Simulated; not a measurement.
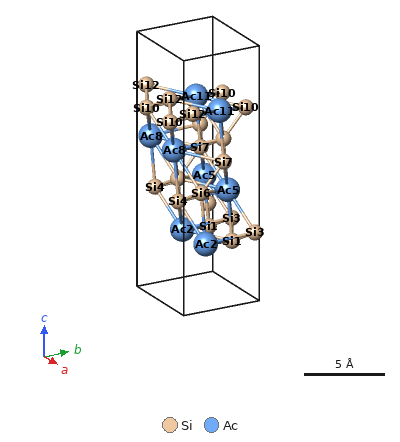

Figure 1. The starting structure (ball-and-stick view of the 2 × 1 repeat of the cell, with the vacuum cut short, seen slightly off an axis; atoms are numbered from 1 in the order of the input). Near neighbours in the crystal (not all of them lie inside the picture): Si has 4 Ac at 3.35 Å and 2 Si at 2.44 Å; Ac has 9 Si at 3.35 Å; Si has 5 Ac at 3.35 Å and 3 Si at 2.44 Å; Si has 6 Ac at 3.35 Å and 3 Si at 2.44 Å; Ac has 12 Si at 3.35 Å.

# AcSi2: geometry relaxation (part 1 of 3)

System: AcSi2 (slab, 12 atoms in the cell).
Method: DFT PBE, scalar-relativistic, plane waves, PAW, no spin polarisation.

It belongs to a series of runs on one base structure; here: (1 0 1) slab, atoms relaxed. Figures and captions count atoms from 1; the log counts them from 0 in places.

The input
```yaml
crystal:
  lattice:
    - [4.2185570056, 0.0, 0.0]
    - [-2.1092785028, 5.8828650706, 0.0]
    - [0.0, 0.0, 24.5449922819]
  atoms:
    - { symbol: Si, position: [0.4106941589, 0.8213883179, 0.3055613102] }
    - { symbol: Ac, position: [0.6928329907, 0.3856659814, 0.3250051792] }
    - { symbol: Si, position: [0.9749718225, 0.949943645, 0.3444490481] }
    - { symbol: Si, position: [0.1035271496, 0.2070542993, 0.4222245241] }
    - { symbol: Ac, position: [0.3856659814, 0.7713319629, 0.4416683931] }
    - { symbol: Si, position: [0.6678048132, 0.3356096264, 0.461112262] }
    - { symbol: Si, position: [0.7963601404, 0.5927202807, 0.538887738] }
    - { symbol: Ac, position: [0.0784989721, 0.1569979443, 0.5583316069] }
    - { symbol: Si, position: [0.3606378039, 0.7212756079, 0.5777754759] }
    - { symbol: Si, position: [0.4891931311, 0.9783862622, 0.6555509519] }
    - { symbol: Ac, position: [0.7713319629, 0.5426639257, 0.6749948208] }
    - { symbol: Si, position: [0.0534707947, 0.1069415893, 0.6944386898] }
basis:
  ecutwfc: 600
  ecutrho_ratio: 5
kpoints:
  mp_grid: { grid: [9, 6, 1] }
hamiltonian:
  xc: pbe
scf:
  occupations: { method: gaussian, width: 0.1 }
output:
  forces: true
  eigenvalues: true
relax:
  adjacent_minimum: "off"
  f_tol: 0.02
  max_steps: 60
efield:
  axis: 3
  dipole_correction: true
  ramp_width: 0.04
```

Hardware: 2 threads of Arm Neoverse V2, 24 GiB of memory available, shared host.

Run as:
```bash
dft run input.yaml --threads 2 --pin off --max-ram 5632MiB --backend cpu --events-out ev --progress --plain --runs-dir out
```

The program's output
```
Warning: crystal.symmetry: narrowed to the stabiliser of the k-point mesh — unitary ops 2 → 1; excluded 1 operation that carries a point of the 9×6×1 mesh (shift [0, 0, 0]) off the mesh (the run samples exactly the mesh kpoints.mp_grid names, as under crystal.symmetry.detect: false, and its converged state has the mesh's symmetry, not the crystal's; ε∞, the Born charges and the force constants of a linear response (`dielectric:` by the response, `phonons.method: dfpt`) are averaged over those of the crystal's operations that the state keeps within a tolerance, where `mesh_tensors`, `unaveraged_element` or `gamma_mean_max_change_ev_ang2` stands beside them; a row that `dielectric.field_direction` solves alone is averaged likewise, with nothing beside; a Γ-centred mesh of equal divisions is mapped onto itself by every operation and keeps the whole group, as does a half-shifted one under kpoints.further_shifts: images)
Engine: dft, aarch64-unknown-linux-gnu
Pseudopotentials: kind: paw
Pseudopotential: Si, paw, valence charge 4, recommended cutoff 420 eV (normal), Si.paw
Pseudopotential: Ac, paw, valence charge 21, recommended cutoff 590 eV (normal), Ac.paw
Functional definition: PBE
  parameter kappa = 0.804
  parameter beta = 0.06672455060314922
  exchange = pbe_x(kappa = kappa, mu = beta*pi^2/3)
  correlation = pbe_c(beta = beta)
Crystal: 12 atoms, lattice volume = 609.138 Å³
Basis set: ecut = 600 eV, 20369 PW (Γ), exchange–correlation on 80×120×450 points (8 copies of the dense FFT grid, shifted against one another)
Bands: 70, of which v1, the nominal top of the filled ones, is band 58 counted from 1 (57 counted from 0)
Symmetry: 1 space group operations
k-points: 28 of 54 (time reversal used)
Non-local potential: Si, projectors of the file, l = 0: 2, l = 1: 2, l = 2: 2
Non-local potential: Ac, projectors of the file, l = 0: 3, l = 1: 3, l = 2: 3, l = 3: 3
PAW form: soft (Blöchl's): semilocal exchange-correlation on the pseudo side does not see the compensation charge
PAW one-centre angular grid: Si, 110 points (default); XC on 64 Gauss nodes
PAW one-centre angular grid: Ac, 590 points (default); XC on 64 Gauss nodes
Initial density: superposition of atomic densities (neutral atoms: chi_scale 0, normalization atom)
Initial wavefunctions: pseudopotential atomic-orbital guess
Functional: x = pbe(κ = 0.804, μ = 0.2195149727645171), c = pbe(β = 0.06672455060314922)
SCF iter   1: F=—  HF=-69231.683284 eV  |F-HF|=—  |Δ(HF+E_count)|=         —  Δρ=1.79e-2  dr2=1.61e1  ethr=3.10e-3  p=0.000 e·Å  D=5.29e-14 V/Å  ΔV_dip=-0.00 eV  dr2_dipole=1.24e-7  V_vac-E_F(+/−)=6.51/6.51 eV  ⟨swp⟩=9.5  Hψ=9261  notcnv=0
efield: sawtooth ramp at fractional position 0.9800 (placed from the atoms, in the widest stretch of the axis that holds none; the zero of the levels goes with the place), width 0.0400; the density the first Hamiltonian is built on has a dipole p = 0.000 e·Å; the dipole correction subtracts the counter field D = 5.29e-14 V/Å, which shifts the + side's vacuum level by -0.00 eV against the − side's; the planar-averaged density in the ramp window peaks in size at 1.4e-7 e/Å³
preconditioner: auto → LDOS  [metal: Δε(μ)=0.003 eV  Ē_g=9.745 eV  σ=0.100 eV  W_gap=0.01  n_scr=86 (ndim 8)  ℏωp=12.4 eV  f_vac=0.447  D(μ)=5.36/eV (n_scr^D=18)  β→1.0]
SCF iter   2: F=—  HF=-69229.884716 eV  |F-HF|=—  |Δ(HF+E_count)|=    1.80e0  Δρ=1.14e-2  dr2=1.01e1  ethr=3.10e-3  p=0.000 e·Å  D=5.05e-5 V/Å  ΔV_dip=-0.00 eV  dr2_dipole=5.48e-6  V_vac-E_F(+/−)=2.50/2.50 eV  ⟨swp⟩=5.9  Hψ=4217  notcnv=0  defer=141
SCF iter   3: F=—  HF=-69229.158607 eV  |F-HF|=—  |Δ(HF+E_count)|=   7.26e-1  Δρ=3.16e-3  dr2=4.76e-1  ethr=3.10e-3  p=0.000 e·Å  D=1.88e-5 V/Å  ΔV_dip=-0.00 eV  dr2_dipole=2.49e-7  V_vac-E_F(+/−)=3.95/3.95 eV  ⟨swp⟩=5.0  Hψ=4046  notcnv=0  defer=108
SCF iter   4: F=—  HF=-69229.102009 eV  |F-HF|=—  |Δ(HF+E_count)|=   5.66e-2  Δρ=9.59e-4  dr2=1.33e-2  ethr=4.10e-4  p=0.000 e·Å  D=3.97e-6 V/Å  ΔV_dip=-0.00 eV  dr2_dipole=3.94e-9  V_vac-E_F(+/−)=3.47/3.47 eV  ⟨swp⟩=3.9  Hψ=2918  notcnv=0  defer=109
SCF iter   5: F=—  HF=-69229.100330 eV  |F-HF|=—  |Δ(HF+E_count)|=   1.68e-3  Δρ=3.72e-4  dr2=1.23e-3  ethr=1.15e-5  p=0.000 e·Å  D=1.59e-6 V/Å  ΔV_dip=-0.00 eV  dr2_dipole=7.48e-10  V_vac-E_F(+/−)=3.35/3.35 eV  ⟨swp⟩=2.8  Hψ=3903  notcnv=0  defer=107
SCF iter   6: F=—  HF=-69229.100192 eV  |F-HF|=—  |Δ(HF+E_count)|=   1.38e-4  Δρ=6.61e-5  dr2=1.14e-4  ethr=1.06e-6  p=0.000 e·Å  D=2.81e-7 V/Å  ΔV_dip=-0.00 eV  dr2_dipole=4.76e-12  V_vac-E_F(+/−)=3.36/3.36 eV  ⟨swp⟩=2.1  Hψ=3535  notcnv=0  defer=105
iter 7 did not close the SCF: its close was put off until two iterations running show no level that it waits for move by more than its bar (scf_convergence_deferred on its scf_iter line)
SCF iter   7: F=-69229.100195 eV  HF=-69229.100194 eV  |F-HF|=1.10e-6  |Δ(HF+E_count)|=   1.89e-6  Δρ=1.96e-5  dr2=2.51e-6  ethr=8.62e-9  p=0.000 e·Å  D=1.66e-7 V/Å  ΔV_dip=-0.00 eV  dr2_dipole=8.74e-12  V_vac-E_F(+/−)=3.36/3.36 eV  ⟨swp⟩=21.1  Hψ=12908  notcnv=0
iter 8 did not close the SCF: its close was put off until two iterations running show no level that it waits for move by more than its bar (scf_convergence_deferred on its scf_iter line)
SCF iter   8: F=-69229.100196 eV  HF=-69229.100196 eV  |F-HF|=5.83e-7  |Δ(HF+E_count)|=   1.88e-6  Δρ=6.51e-6  dr2=8.36e-7  ethr=2.17e-9  p=-0.000 e·Å  D=-1.12e-8 V/Å  ΔV_dip=0.00 eV  dr2_dipole=3.54e-12  V_vac-E_F(+/−)=3.36/3.36 eV  ⟨swp⟩=5.0  Hψ=7249  notcnv=0
SCF iter   9: F=-69229.100196 eV  HF=-69229.100196 eV  |F-HF|=4.33e-8  |Δ(HF+E_count)|=   1.36e-8  Δρ=1.71e-6  dr2=6.86e-8  ethr=7.20e-10  p=0.000 e·Å  D=4.16e-8 V/Å  ΔV_dip=-0.00 eV  dr2_dipole=9.52e-13  V_vac-E_F(+/−)=3.36/3.36 eV  ⟨swp⟩=1.1  Hψ=5543  notcnv=0
SCF 1 converged in 9 iterations: F = -69229.100196 eV  dr2 = 6.86e-8
  greatest PAW one-centre occupation: 0.994 electrons in one spin orbital (limit 2), on the Ac atom at site 1 (counted from 0), in its partial waves of l = 2
relax step   1: F+E_penalty+E_count = -69229.10019610 eV  Δ(F+E_penalty+E_count) = +0.000e0 eV  max|allowed force component| = 5.583e-1 eV/Å  Δτ_max = 0.0000 Å  (9 SCF iters, dr2 threshold 1.00e-5 eV, accepted)
Initial density: handed on by an earlier stage of this run
Initial wavefunctions: those handed on with the density
iter 1 solved again at ethr=2.79e-4 eV; its pass at ethr=3.10e-3 eV (dr2=3.23e-1 eV) is discarded
SCF iter   1: F=—  HF=-69229.196786 eV  |F-HF|=—  |Δ(HF+E_count)|=         —  Δρ=4.24e-3  dr2=3.30e-1  ethr=2.79e-4  p=0.000 e·Å  D=4.16e-8 V/Å  ΔV_dip=-0.00 eV  dr2_dipole=4.07e-11  V_vac-E_F(+/−)=3.47/3.47 eV  ⟨swp⟩=1.8  Hψ=8219  notcnv=0  defer=89
efield: sawtooth ramp at fractional position 0.9800 (handed on by an earlier solve), width 0.0400; the density the first Hamiltonian is built on has a dipole p = 0.000 e·Å; the dipole correction subtracts the counter field D = 4.16e-8 V/Å, which shifts the + side's vacuum level by -0.00 eV against the − side's; the planar-averaged density in the ramp window peaks in size at 6.3e-7 e/Å³
preconditioner: auto → LDOS  [metal: Δε(μ)=0.019 eV  Ē_g=9.688 eV  σ=0.100 eV  W_gap=0.11  n_scr=86 (ndim 8)  ℏωp=12.4 eV  f_vac=0.480  D(μ)=5.79/eV (n_scr^D=20)  β→1.0]
SCF iter   2: F=—  HF=-69229.180094 eV  |F-HF|=—  |Δ(HF+E_count)|=   1.67e-2  Δρ=1.77e-3  dr2=4.41e-2  ethr=2.79e-4  p=0.000 e·Å  D=3.34e-7 V/Å  ΔV_dip=-0.00 eV  dr2_dipole=4.80e-8  V_vac-E_F(+/−)=3.60/3.60 eV  ⟨swp⟩=3.0  Hψ=3013  notcnv=0  defer=89
SCF iter   3: F=—  HF=-69229.173037 eV  |F-HF|=—  |Δ(HF+E_count)|=   7.06e-3  Δρ=5.14e-4  dr2=5.06e-3  ethr=3.80e-5  p=0.000 e·Å  D=2.10e-6 V/Å  ΔV_dip=-0.00 eV  dr2_dipole=3.66e-9  V_vac-E_F(+/−)=3.64/3.64 eV  ⟨swp⟩=2.5  Hψ=3027  notcnv=0  defer=89
SCF iter   4: F=—  HF=-69229.172093 eV  |F-HF|=—  |Δ(HF+E_count)|=   9.44e-4  Δρ=1.25e-4  dr2=2.06e-4  ethr=4.36e-6  p=-0.000 e·Å  D=-5.17e-7 V/Å  ΔV_dip=0.00 eV  dr2_dipole=5.04e-11  V_vac-E_F(+/−)=3.66/3.66 eV  ⟨swp⟩=2.4  Hψ=3352  notcnv=0  defer=132
SCF iter   5: F=-69229.172083 eV  HF=-69229.172088 eV  |F-HF|=4.39e-6  |Δ(HF+E_count)|=   5.56e-6  Δρ=3.50e-5  dr2=1.10e-5  ethr=1.68e-8  p=0.000 e·Å  D=4.61e-7 V/Å  ΔV_dip=-0.00 eV  dr2_dipole=3.91e-11  V_vac-E_F(+/−)=3.66/3.66 eV  ⟨swp⟩=17.1  Hψ=12739  notcnv=0
SCF 2 converged in 5 iterations: F = -69229.172083 eV  dr2 = 1.10e-5
  greatest PAW one-centre occupation: 0.994 electrons in one spin orbital (limit 2), on the Ac atom at site 10 (counted from 0), in its partial waves of l = 2
relax step   2: F+E_penalty+E_count = -69229.17208313 eV  Δ(F+E_penalty+E_count) = -7.189e-2 eV  max|allowed force component| = 4.807e-1 eV/Å  Δτ_max = 0.1944 Å  (5 SCF iters, dr2 threshold 1.95e-5 eV, accepted)
SCF iter   1: F=—  HF=-69229.228094 eV  |F-HF|=—  |Δ(HF+E_count)|=         —  Δρ=1.97e-3  dr2=8.59e-2  ethr=5.42e-4  p=0.000 e·Å  D=4.61e-7 V/Å  ΔV_dip=-0.00 eV  dr2_dipole=2.64e-10  V_vac-E_F(+/−)=3.62/3.62 eV  ⟨swp⟩=6.2  Hψ=5693  notcnv=0  defer=134
efield: sawtooth ramp at fractional position 0.9800 (handed on by an earlier solve), width 0.0400; the density the first Hamiltonian is built on has a dipole p = 0.000 e·Å; the dipole correction subtracts the counter field D = 4.61e-7 V/Å, which shifts the + side's vacuum level by -0.00 eV against the − side's; the planar-averaged density in the ramp window peaks in size at 6.8e-7 e/Å³
preconditioner: auto → LDOS  [metal: Δε(μ)=0.009 eV  Ē_g=9.659 eV  σ=0.100 eV  W_gap=0.05  n_scr=86 (ndim 8)  ℏωp=12.4 eV  f_vac=0.471  D(μ)=5.94/eV (n_scr^D=24)  β→1.0]
SCF iter   2: F=—  HF=-69229.225209 eV  |F-HF|=—  |Δ(HF+E_count)|=   2.89e-3  Δρ=7.06e-4  dr2=8.81e-3  ethr=7.40e-5  p=0.000 e·Å  D=8.44e-7 V/Å  ΔV_dip=-0.00 eV  dr2_dipole=4.68e-10  V_vac-E_F(+/−)=3.58/3.58 eV  ⟨swp⟩=2.1  Hψ=2731  notcnv=0  defer=132
SCF iter   3: F=—  HF=-69229.224071 eV  |F-HF|=—  |Δ(HF+E_count)|=   1.14e-3  Δρ=2.77e-4  dr2=1.45e-3  ethr=7.59e-6  p=-0.000 e·Å  D=-4.65e-7 V/Å  ΔV_dip=0.00 eV  dr2_dipole=5.76e-10  V_vac-E_F(+/−)=3.55/3.55 eV  ⟨swp⟩=2.2  Hψ=3472  notcnv=0  defer=132
SCF iter   4: F=—  HF=-69229.223834 eV  |F-HF|=—  |Δ(HF+E_count)|=   2.37e-4  Δρ=6.10e-5  dr2=4.29e-5  ethr=1.25e-6  p=0.000 e·Å  D=6.93e-8 V/Å  ΔV_dip=-0.00 eV  dr2_dipole=9.02e-12  V_vac-E_F(+/−)=3.54/3.54 eV  ⟨swp⟩=2.0  Hψ=3461  notcnv=0  defer=132
SCF iter   5: F=-69229.223826 eV  HF=-69229.223830 eV  |F-HF|=4.00e-6  |Δ(HF+E_count)|=   3.91e-6  Δρ=2.25e-5  dr2=6.71e-6  ethr=1.24e-8  p=-0.000 e·Å  D=-1.09e-7 V/Å  ΔV_dip=0.00 eV  dr2_dipole=9.14e-13  V_vac-E_F(+/−)=3.54/3.54 eV  ⟨swp⟩=18.2  Hψ=11334  notcnv=0
SCF 3 converged in 5 iterations: F = -69229.223826 eV  dr2 = 6.71e-6
relax step   3: F+E_penalty+E_count = -69229.22382633 eV  Δ(F+E_penalty+E_count) = -5.174e-2 eV  max|allowed force component| = 9.857e-2 eV/Å  Δτ_max = 0.0880 Å  (5 SCF iters, dr2 threshold 1.44e-5 eV, accepted)
```

Time and hardware: the PBE relaxation behind this (12 atoms in its input) took 15 min (wall time) on 2 threads of Arm Neoverse V2. The machine was shared with other jobs. The program was a development build.
